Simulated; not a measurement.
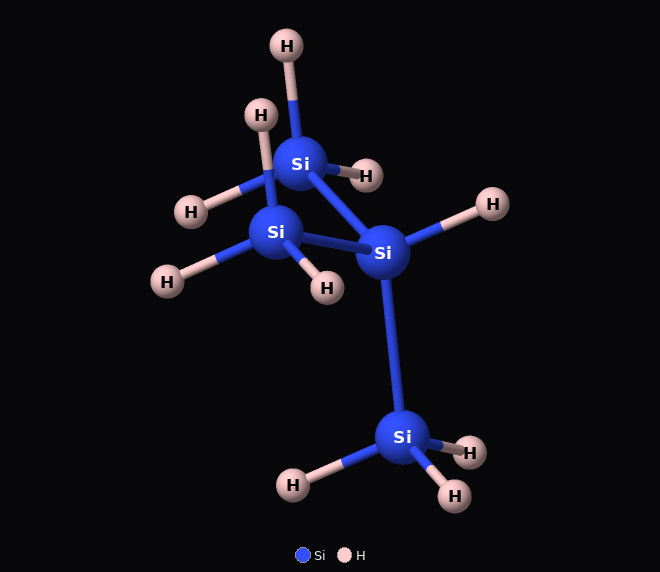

Sticks follow a distance rule. Harmonic vibrations computed with RKS PBE0-D4/def2-TZVP at a stationary point of the same level.

> Minimum or transition state?

A minimum: no imaginary frequency, and the lowest mode lies at 74 cm⁻¹.

> List the wavenumbers.

36 modes: 74, 83, 83, 93, 93, 105, 351, 419, 419, 450, 450, 457, 565, 567, 567, 696, 696, 860, 860, 900, 932, 936, 936, 939, 939, 942, 2190, 2210, 2210, 2215, 2222, 2222, 2222, 2224, 2225, 2227 cm⁻¹.

Time and hardware: the PBE0-D4/def2-TZVP vibrational analysis behind this took 48 s of wall time on one NVIDIA H100 GPU, with 4 threads of AMD EPYC 7R13. Shared host and GPU; development build.
